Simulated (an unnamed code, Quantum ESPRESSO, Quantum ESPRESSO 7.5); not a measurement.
## Gate doping of F-GeGe-F chair, 1 layer

Wanted: induced charge and band edges of F-GeGe-F chair, 1 layer beside a charged plate.

Calculated with Quantum ESPRESSO 7.5; plane-wave DFT, PBE, GBRV ultrasoft pseudopotentials (geometry by the unnamed code with PAW datasets; geometry under PBE).

### 1. The starting structure

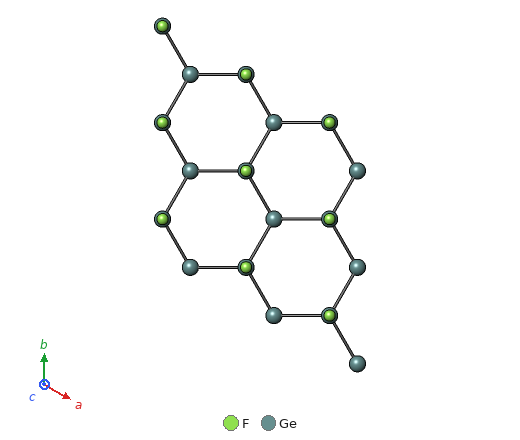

The starting structure, seen from above (fluorine green, germanium teal). 3×3×1 cells are drawn.

The cell holds 4 atoms: 2 F and 2 Ge. Its edges and angles: a = 3.960 Å, b = 3.960 Å, c = 26.340 Å, α = 90.0°, β = 90.0°, γ = 120.0°. Vacuum lies along c.

This sheet is a model structure: its symmetry is held, and its stability is not tested here.

### 2. Relaxation with the unnamed code

A relaxation in the unnamed code fixes the structure of this slab for the runs on it.

input.yaml

```yaml
crystal:
  lattice:
    - [3.96, 0.0, 0.0]
    - [-1.98, 3.429460599, 0.0]
    - [0.0, 0.0, 26.34]
  atoms:
    - { symbol: F, position: [0.6666666667, 0.3333333333, 0.4176157935] }
    - { symbol: Ge, position: [0.6666666667, 0.3333333333, 0.4848139711] }
    - { symbol: Ge, position: [0.3333333333, 0.6666666667, 0.5151860289] }
    - { symbol: F, position: [0.3333333333, 0.6666666667, 0.5823842065] }
kpoints:
  mp_grid: { grid: [12, 12, 1] }
hamiltonian:
  xc: pbe
scf:
  occupations: { method: fermi_dirac, width: 0.05 }
  convergence: { dr2_threshold: 1.0e-08 }
efield:
  axis: 3
  dipole_correction: true
  ramp_position: 0.97
  ramp_width: 0.04
relax:
  f_tol: 0.01
  cell: { fix: [c, alpha, beta] }
output:
  write_potential: true
  write_density: true
  volumetric_format: npy
```

Run with:

```
$ dft run input.yaml --threads 4 --pin off --max-ram 8192MiB --backend cpu --events-out ev --progress --plain --runs-dir out
```

Numbers of over 12 decimals in the logs are rounded to 6 here.

Output:

```text
Warning: relax.cell: scf.convergence.dr2_threshold = 1e-8 eV is looser than the 4e-10 eV advised for a relaxation that steers and ends on the stress (1e-10 eV for each atom of the cell: 4). What an SCF threshold leaves in a stress goes as its square root, and in the free energy as the threshold itself, and one threshold admits the most on a small cell: [figures from the program's tests cut] Set scf.convergence.dr2_threshold to 4e-10 eV or tighter. The threshold is an SCF's pass mark: one that does not reach it within its budget of iterations ends unconverged, or closes short of it on a stop that the run arms, and scf.convergence.dr2_threshold's page says what that costs each kind of run
Engine: dft, aarch64-unknown-linux-gnu
Pseudopotentials: kind: paw
Pseudopotential: F, paw, valence charge 7, recommended cutoff 420 eV (normal), F.paw
Pseudopotential: Ge, paw, valence charge 14, recommended cutoff 420 eV (normal), Ge.paw
Functional definition: PBE
  parameter kappa = 0.804
  parameter beta = 0.066725
  exchange = pbe_x(kappa = kappa, mu = beta*pi^2/3)
  correlation = pbe_c(beta = beta)
Crystal: 4 atoms, lattice volume = 357.715 Å³
Basis set: ecut = 420 eV, 7085 PW (Γ), exchange–correlation on 54×54×360 points (8 copies of the dense FFT grid, shifted against one another)
Bands: 26, of which v1, the nominal top of the filled ones, is band 21 counted from 1 (20 counted from 0)
Symmetry: 6 space group operations
k-points: 19 of 144 (time reversal used)
Non-local potential: F, projectors of the file, l = 0: 2, l = 1: 2, l = 2: 1
Non-local potential: Ge, projectors of the file, l = 0: 2, l = 1: 2, l = 2: 3, l = 3: 1
PAW form: soft (Blöchl's): semilocal exchange-correlation on the pseudo side does not see the compensation charge
PAW one-centre angular grid: F, 110 points (default); XC on 64 Gauss nodes
PAW one-centre angular grid: Ge, 590 points (default); XC on 64 Gauss nodes
Initial density: superposition of atomic densities (neutral atoms: chi_scale 0, normalization atom), corrected by the library's trained network
Initial wavefunctions: pseudopotential atomic-orbital guess
Functional: x = pbe(κ = 0.804, μ = 0.219515), c = pbe(β = 0.066725)
SCF iter   1: F=—  HF=-10206.313076 eV  |F-HF|=—  |Δ(HF+E_count)|=         —  Δρ=2.45e-3  dr2=1.68e-2  ethr=1.77e-3  p=-0.000 e·Å  D=-4.00e-6 V/Å  ΔV_dip=0.00 eV  dr2_dipole=2.23e-10  V_vac-E_F(+/−)=6.46/6.46 eV  ⟨swp⟩=7.1  Hψ=2458  notcnv=0
efield: sawtooth ramp at fractional position 0.9700 (set: `efield.ramp_position`, or a place that a band, a saddle search or an elastic batch's reference lends), width 0.0400; the density the first Hamiltonian is built on has a dipole p = -0.000 e·Å; the dipole correction subtracts the counter field D = -4.00e-6 V/Å, which shifts the + side's vacuum level by +0.00 eV against the − side's; the planar-averaged density in the ramp window peaks in size at 5.7e-6 e/Å³
preconditioner: auto → Resta (q_TF=auto, 1.909 Å⁻¹)  ε∞=1.4  [insulator: Δε(μ)=0.833 eV  Ē_g=20.911 eV  σ=0.050 eV  W_gap=1.00  n_scr=46 (ndim 8)  ℏωp=12.7 eV  f_vac=0.775  D(μ)=0.00/eV (n_scr^D=0)  ε∞_Penn≈1.4  vacuum switching on, ρ_ref=3.2e-2 e/Å³]
SCF iter   2: F=—  HF=-10206.310783 eV  |F-HF|=—  |Δ(HF+E_count)|=   2.29e-3  Δρ=1.36e-3  dr2=4.72e-3  ethr=4.01e-5  p=-0.000 e·Å  D=-1.00e-5 V/Å  ΔV_dip=0.00 eV  dr2_dipole=1.43e-9  V_vac-E_F(+/−)=6.39/6.39 eV  ⟨swp⟩=2.2  Hψ=1027  notcnv=0  defer=10
SCF iter   3: F=—  HF=-10206.310663 eV  |F-HF|=—  |Δ(HF+E_count)|=   1.21e-4  Δρ=6.93e-4  dr2=1.24e-3  ethr=1.12e-5  p=0.000 e·Å  D=3.12e-6 V/Å  ΔV_dip=-0.00 eV  dr2_dipole=1.69e-9  V_vac-E_F(+/−)=6.41/6.41 eV  ⟨swp⟩=2.0  Hψ=760  notcnv=0  defer=10
SCF iter   4: F=—  HF=-10206.310970 eV  |F-HF|=—  |Δ(HF+E_count)|=   3.08e-4  Δρ=1.18e-4  dr2=3.83e-5  ethr=2.96e-6  p=-0.000 e·Å  D=-1.14e-5 V/Å  ΔV_dip=0.00 eV  dr2_dipole=1.52e-9  V_vac-E_F(+/−)=6.41/6.41 eV  ⟨swp⟩=2.1  Hψ=678  notcnv=0  defer=10
SCF iter   5: F=—  HF=-10206.311074 eV  |F-HF|=—  |Δ(HF+E_count)|=   1.04e-4  Δρ=2.65e-5  dr2=1.59e-6  ethr=9.11e-8  p=0.000 e·Å  D=1.76e-5 V/Å  ΔV_dip=-0.00 eV  dr2_dipole=1.51e-8  V_vac-E_F(+/−)=6.41/6.42 eV  ⟨swp⟩=3.2  Hψ=953  notcnv=0  defer=10
SCF iter   6: F=—  HF=-10206.311099 eV  |F-HF|=—  |Δ(HF+E_count)|=   2.49e-5  Δρ=1.00e-5  dr2=3.39e-7  ethr=3.80e-9  p=-0.000 e·Å  D=-3.25e-5 V/Å  ΔV_dip=0.00 eV  dr2_dipole=2.52e-8  V_vac-E_F(+/−)=6.42/6.42 eV  ⟨swp⟩=2.0  Hψ=887  notcnv=0  defer=10
SCF iter   7: F=—  HF=-10206.311100 eV  |F-HF|=—  |Δ(HF+E_count)|=   2.38e-7  Δρ=9.22e-6  dr2=3.89e-7  ethr=8.08e-10  p=0.000 e·Å  D=3.10e-5 V/Å  ΔV_dip=-0.00 eV  dr2_dipole=3.99e-8  V_vac-E_F(+/−)=6.42/6.42 eV  ⟨swp⟩=2.0  Hψ=693  notcnv=0  defer=10
SCF iter   8: F=—  HF=-10206.311100 eV  |F-HF|=—  |Δ(HF+E_count)|=   1.30e-8  Δρ=3.94e-6  dr2=6.86e-8  ethr=8.08e-10  p=0.000 e·Å  D=9.85e-6 V/Å  ΔV_dip=-0.00 eV  dr2_dipole=6.87e-9  V_vac-E_F(+/−)=6.42/6.42 eV  ⟨swp⟩=1.5  Hψ=498  notcnv=0  defer=10
SCF iter   9: F=-10206.311100 eV  HF=-10206.311100 eV  |F-HF|=8.44e-10  |Δ(HF+E_count)|=   5.09e-8  Δρ=8.95e-7  dr2=3.11e-9  ethr=2.38e-11  p=-0.000 e·Å  D=-1.79e-6 V/Å  ΔV_dip=0.00 eV  dr2_dipole=2.60e-10  V_vac-E_F(+/−)=6.42/6.42 eV  ⟨swp⟩=7.0  Hψ=3027  notcnv=0
SCF 1 converged in 9 iterations: F = -10206.311100 eV  dr2 = 3.11e-9
  greatest PAW one-centre occupation: 0.999 electrons in one spin orbital (limit 2), on the Ge atom at site 1 (counted from 0), in its partial waves of l = 2
relax step   1: F+E_penalty+E_count = -10206.31109963 eV  Δ(F+E_penalty+E_count) = +0.000e0 eV  max|allowed force component| = 3.015e-1 eV/Å  Δτ_max = 0.0000 Å  P = +0.773 GPa  Ω = 357.715 Å³  fix = [c, alpha, beta]  reactions: c -0.582 GPa  (9 SCF iters, accepted)
Crystal: 4 atoms, lattice volume = 392.948 Å³
Basis set: ecut = 420 eV, 7595 PW (Γ), exchange–correlation on 54×54×360 points (8 copies of the dense FFT grid, shifted against one another)
Initial density: handed on by an earlier stage of this run
Initial wavefunctions: those handed on with the density
iter 1 solved again at ethr=5.81e-4 eV; its pass at ethr=3.10e-3 eV (dr2=2.44e-1 eV) is discarded
SCF iter   1: F=—  HF=-10206.560047 eV  |F-HF|=—  |Δ(HF+E_count)|=         —  Δρ=1.43e-2  dr2=2.45e-1  ethr=5.81e-4  p=0.000 e·Å  D=9.18e-6 V/Å  ΔV_dip=-0.00 eV  dr2_dipole=3.19e-10  V_vac-E_F(+/−)=6.93/6.93 eV  ⟨swp⟩=1.1  Hψ=3083  notcnv=0
[...]
relax step   6: F+E_penalty+E_count = -10206.59245899 eV  Δ(F+E_penalty+E_count) = -5.506e-2 eV  max|allowed force component| = 4.282e-3 eV/Å  Δτ_max = 0.0000 Å  P = +0.188 GPa  Ω = 403.463 Å³  fix = [c, alpha, beta]  reactions: c -0.004 GPa  stress off target by 2.85e-1 GPa on what of the cell is left free  SCF on the basis re-selected at this cell (its energy is not comparable with the rows above)  (6 SCF iters)
[...]
relax step   7: F+E_penalty+E_count = -10206.59902058 eV  Δ(F+E_penalty+E_count) = -6.562e-3 eV  max|allowed force component| = 3.017e-2 eV/Å  Δτ_max = 0.0126 Å  P = +0.060 GPa  Ω = 414.036 Å³  energy of the carried Pulay correction = -5.272e-3 eV  fix = [c, alpha, beta]  reactions: c +0.010 GPa  (6 SCF iters, accepted)
[...]
relax step   8: F+E_penalty+E_count = -10206.59776702 eV  Δ(F+E_penalty+E_count) = +1.254e-3 eV  max|allowed force component| = 6.967e-3 eV/Å  Δτ_max = 0.0009 Å  P = +0.005 GPa  Ω = 418.024 Å³  energy of the carried Pulay correction = -7.567e-3 eV  fix = [c, alpha, beta]  reactions: c +0.010 GPa  (7 SCF iters, accepted)
iter 1 solved again at ethr=1.72e-7 eV; its pass at ethr=3.10e-3 eV (dr2=7.24e-5 eV) is discarded
SCF iter   1: F=—  HF=-10206.582094 eV  |F-HF|=—  |Δ(HF+E_count)|=         —  Δρ=4.27e-4  dr2=2.99e-5  ethr=1.72e-7  p=0.000 e·Å  D=7.55e-6 V/Å  ΔV_dip=-0.00 eV  dr2_dipole=1.25e-14  V_vac-E_F(+/−)=7.03/7.03 eV  ⟨swp⟩=3.5  Hψ=3894  notcnv=0
efield: sawtooth ramp at fractional position 0.9700 (set: `efield.ramp_position`, or a place that a band, a saddle search or an elastic batch's reference lends), width 0.0400; the density the first Hamiltonian is built on has a dipole p = 0.000 e·Å; the dipole correction subtracts the counter field D = 7.55e-6 V/Å, which shifts the + side's vacuum level by -0.00 eV against the − side's; the planar-averaged density in the ramp window peaks in size at 1.1e-5 e/Å³
preconditioner: auto → LDOS  [insulator: Δε(μ)=0.869 eV  Ē_g=20.540 eV  σ=0.050 eV  W_gap=0.67  n_scr=56 (ndim 8)  ℏωp=11.8 eV  f_vac=0.792  D(μ)=0.21/eV (n_scr^D=2)  ε∞_Penn≈1.3  β→1.0]
SCF iter   2: F=—  HF=-10206.606266 eV  |F-HF|=—  |Δ(HF+E_count)|=   2.42e-2  Δρ=6.51e-5  dr2=1.03e-5  ethr=7.13e-8  p=0.000 e·Å  D=7.35e-6 V/Å  ΔV_dip=-0.00 eV  dr2_dipole=3.24e-14  V_vac-E_F(+/−)=7.03/7.03 eV  ⟨swp⟩=3.2  Hψ=1169  notcnv=0  defer=1
SCF iter   3: F=—  HF=-10206.606173 eV  |F-HF|=—  |Δ(HF+E_count)|=   9.31e-5  Δρ=4.32e-5  dr2=5.79e-6  ethr=2.45e-8  p=0.000 e·Å  D=7.51e-6 V/Å  ΔV_dip=-0.00 eV  dr2_dipole=4.07e-16  V_vac-E_F(+/−)=7.03/7.03 eV  ⟨swp⟩=2.0  Hψ=711  notcnv=0  defer=1
SCF iter   4: F=—  HF=-10206.606117 eV  |F-HF|=—  |Δ(HF+E_count)|=   5.59e-5  Δρ=4.05e-6  dr2=6.51e-8  ethr=1.38e-8  p=0.000 e·Å  D=7.48e-6 V/Å  ΔV_dip=-0.00 eV  dr2_dipole=7.00e-15  V_vac-E_F(+/−)=7.03/7.03 eV  ⟨swp⟩=2.0  Hψ=645  notcnv=0  defer=1
SCF iter   5: F=—  HF=-10206.606127 eV  |F-HF|=—  |Δ(HF+E_count)|=   1.02e-5  Δρ=1.74e-6  dr2=1.02e-8  ethr=2.38e-11  p=0.000 e·Å  D=7.42e-6 V/Å  ΔV_dip=-0.00 eV  dr2_dipole=1.39e-14  V_vac-E_F(+/−)=7.03/7.03 eV  ⟨swp⟩=13.0  Hψ=3610  notcnv=0
SCF iter   6: F=-10206.606129 eV  HF=-10206.606128 eV  |F-HF|=3.31e-8  |Δ(HF+E_count)|=   1.38e-6  Δρ=2.14e-7  dr2=1.18e-10  ethr=2.38e-11  p=0.000 e·Å  D=7.46e-6 V/Å  ΔV_dip=-0.00 eV  dr2_dipole=4.41e-15  V_vac-E_F(+/−)=7.03/7.03 eV  ⟨swp⟩=9.7  Hψ=3138  notcnv=0
SCF 9 converged in 6 iterations: F = -10206.606129 eV  dr2 = 1.18e-10
  greatest PAW one-centre occupation: 0.998 electrons in one spin orbital (limit 2), on the Ge atom at site 1 (counted from 0), in its partial waves of l = 2
relax step   9: F+E_penalty+E_count = -10206.60612853 eV  Δ(F+E_penalty+E_count) = -8.362e-3 eV  max|allowed force component| = 6.972e-3 eV/Å  Δτ_max = 0.0000 Å  P = +0.015 GPa  Ω = 418.024 Å³  fix = [c, alpha, beta]  reactions: c +0.003 GPa  stress off target by 2.14e-2 GPa on what of the cell is left free  SCF on the basis re-selected at this cell (its energy is not comparable with the rows above)  (6 SCF iters)
basis re-selected at this cell: Δ(F+E_penalty+E_count) = -8.362e-3 eV, ΔP = +0.010 GPa vs the last step (what re-selecting the basis moved, of the pressure what is left beyond the Pulay correction that the steps carried, after the strain that the cell walked since its last selection, with what the two solves' SCF thresholds leave and, on support functions, any second-order correction that the steps lacked; it is no m [...]
WARN: The output density's exchange-correlation potential varies sharply where the density is thin. Do not read a vacuum level from v_tot or v_xc, or from such a field of the output density. On a cell that repeats whose density bears no net charge and no dipole along the vacuum's axis use v_es (v_loc + v_h of the components); under efield.dipole_correction with no amplitude use v_es + v_field, which holds any externa [...]
SCF converged after 6 iterations
Free energy (F): -10206.606129 eV
Harris-Foulkes:  -10206.606128 eV  (|F-HF|=3.31e-8)
Internal energy: -10206.604292 eV  (E = F + TS)
E sigma→0 (E₀):  -10206.605210 eV
Entropy (-TS):   -0.001836 eV (-0.459 meV/atom)
Fermi energy:    -4.885279 eV
Dipole field:    D = 0.000007 V/Å  (p = 0.000017 e·Å, saw-weighted, corrected)
Work function:   Φ+ = 7.0259 eV   Φ− = 7.0261 eV
Levels:          The Fermi level and band energies are counted from a zero that moves with the ramp; work functions are not
--- Per-component energies (eV) ---
  E_band       = -870.368313
  E_kinetic    = 631.250262
  E_local      = -37601.194739  (includes V_loc(G=0)·N_el)
  E_nonlocal   = 983.836984
  E_hartree    = 18101.227132
  E_xc         = -308.130721
  E_vxc        = -330.173388  (∫ρ·V_xc dr)
  E_paw        = -4440.098421  (= ΣΔE_a)
  E_vpaw       = -756.546659  (= ΣTr[D̂ρ^β])
  E_aug_tail   = 0.004771  (compensation charges beyond the density's cutoff)
  E_efield     = 0.000000  (sawtooth field / dipole correction)
  E_vefield    = -0.000082  (∫n·V_field dr)
  E_ewald      = 12426.500440
  E_smearing   = -0.001836  (= −TS)
  E_closure    = -0.000000  (closes the sum)
  Σ components = -10206.606129   (vs F -10206.606129, Δ=0.00e0)
--- Forces (eV/Å), atoms counted from 1 ---
  atom   1  F      0.00000000     0.00000000    -0.00053266
  atom   2  Ge     0.00000000     0.00000000    -0.00697197
  atom   3  Ge     0.00000000    -0.00000000     0.00697127
  atom   4  F      0.00000000    -0.00000000     0.00053331
  max |Σ_I F_I| component: 6.17e-8 eV/Å
--- Stress (GPa, compression-positive) ---
        0.021401       0.000000      -0.000000
        0.000000       0.021401      -0.000000
       -0.000000      -0.000000       0.002618
  P = ⅓ Tr σ = 0.0151 GPa (0.151 kbar)
--- Band table (eV; the first three rows and the last of 19) ---
  k-point 0: bands = [... 17 lower, -8.7418, -8.7418, -5.1251, -4.9210, -4.9210, -2.8887, -0.9656, -0.9656, ... 1 higher]
  k-point 1: bands = [... 17 lower, -8.7418, -8.7344, -6.0295, -5.0278, -4.0500, -2.7852, -0.9969, -0.7170, ... 1 higher]
  k-point 2: bands = [... 17 lower, -8.7427, -8.7154, -6.8931, -5.2746, -3.3937, -2.5428, -0.7655, -0.0528, ... 1 higher]
  k-point 18: bands = [... 17 lower, -8.8428, -8.3977, -8.3977, -6.8947, -0.3959, -0.3959, 0.4621, 0.4621, ... 1 higher]
--- Relaxed structure (7 steps of the walk, 7 accepted, 2 SCFs on fresh bases) ---
  F+E_penalty+E_count = -10206.60612853 eV   max|allowed force component| = 6.972e-3 eV/Å   (the final SCF, on the basis selected at the relaxed cell)
  cell:  # Å, volume = 418.0238 Å³
    - [4.280823, 0.0, 0]
    - [-2.140412, 3.707302, 0]
    - [0, 0, 26.34]
  atoms:
    - { symbol: F, position: [0.666667, 0.333333, 0.421662] }
    - { symbol: Ge, position: [0.666667, 0.333333, 0.488913] }
    - { symbol: Ge, position: [0.333333, 0.666667, 0.511087] }
    - { symbol: F, position: [0.333333, 0.666667, 0.578338] }
```

Wall time 30 s (4 threads of Arm Neoverse V2, shared host); peak memory 0.74 GiB; 1.9 min of CPU time.

Step by step:

| step | energy less that of the first step (eV) | largest force component (eV/Å) | pressure (GPa) | volume (Å³) |
| --- | --- | --- | --- | --- |
| 1 | 0.0000 | 0.3015 | 0.77 | 357.71 |
| 2 | -0.1994 | 0.2395 | 0.45 | 392.95 |
| 3 | -0.2089 | 0.2645 | -0.28 | 411.33 |
| 4 | -0.2259 | 0.0468 | -0.03 | 404.06 |
| 5 | -0.2263 | 0.0050 | -0.03 | 403.46 |
| 6* | -0.2814 | 0.0043 | 0.19 | 403.46 |
| 7 | -0.2879 | 0.0302 | 0.06 | 414.04 |
| 8 | -0.2867 | 0.0070 | 0.00 | 418.02 |
| 9* | -0.2950 | 0.0070 | 0.02 | 418.02 |

Relaxation steps marked * repeat the geometry before them on a plane-wave basis chosen anew for their cell, so energy and pressure can jump there.

Forces are held to the 6 operations that the run works with; a distortion that breaks them can't arise in this run.

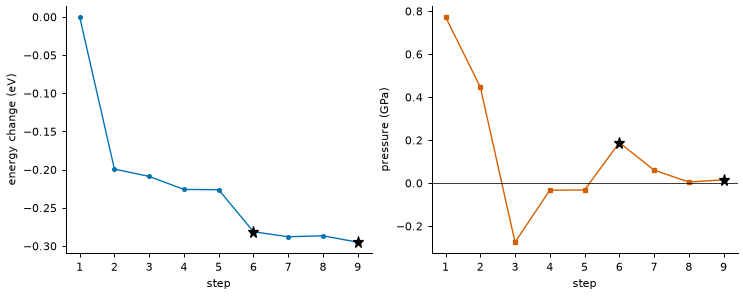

Energy and pressure along the relaxation. Stars mark steps on a basis chosen anew.

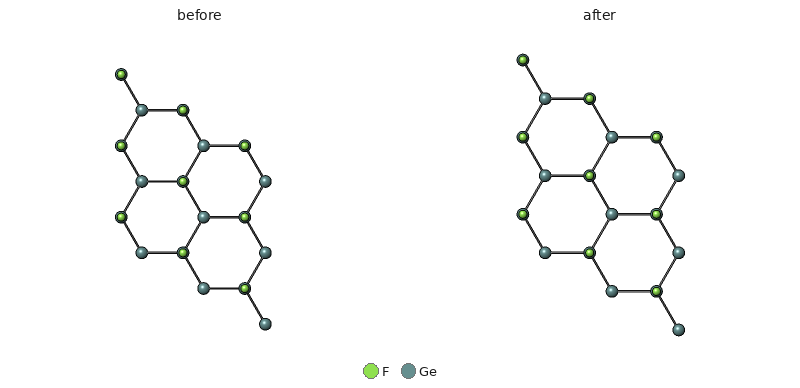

Before and after, at one scale.

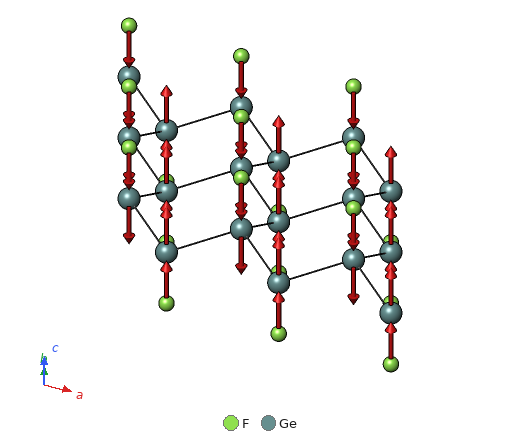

Displacements in the relaxation, exaggerated, measured against the changing cell; the longest in the cell stands for 0.11 Å. 3×3×1 cells are drawn.

| cell as run | before | after | change |
| --- | --- | --- | --- |
| a (Å) | 3.960 | 4.281 | +8.1 % |
| b (Å) | 3.960 | 4.281 | +8.1 % |

The atoms that moved most (Å, along periodic axes as changes of fractional coordinates times the final cell, across vacuum about the mean position):

| atom | dx | dy | dz | length |
| --- | --- | --- | --- | --- |
| Ge3 | 0.000 | 0.000 | -0.108 | 0.108 |
| Ge2 | 0.000 | 0.000 | 0.108 | 0.108 |
| F1 | 0.000 | 0.000 | 0.107 | 0.107 |
| F4 | 0.000 | 0.000 | -0.107 | 0.107 |

The relaxed structure:

```xyz
4
Lattice="4.2808 0.0000 0.0000 -2.1404 3.7073 0.0000 0.0000 0.0000 26.3400" Properties=species:S:1:pos:R:3
F     2.1404    1.2358   11.1066
Ge    2.1404    1.2358   12.8780
Ge    0.0000    2.4715   13.4620
F     0.0000    2.4715   15.2334
```

This step gave:

| Quantity | Value |
| --- | --- |
| free energy | -10206.6061 eV |
| energy at zero smearing | -10206.6052 eV |
| smearing term TS | 0.001836 eV |
| Fermi energy | -4.885 eV |
| symmetry operations | 6 |
| work function of the upper face | 7.026 eV |
| work function of the lower face | 7.026 eV |
| dipole along the normal | 1.71e-5 e·Å |

[end of part 1 of 7]

[Logs are printed without paths, hosts, clocks, repeated set-up lines and the standing remarks that a program may print on its own settings, such as how far it seeks lower states.]

[Hosts, paths, dates, database ids (printed as entryN), source tags and the programs' standing remarks are cut or masked in the printed files.]

[Maps of the electrostatic potential energy from the unnamed code leave out the sawtooth potential of an applied field or a dipole correction, so their vacuum need not be flat; planar profiles and work functions include it.]
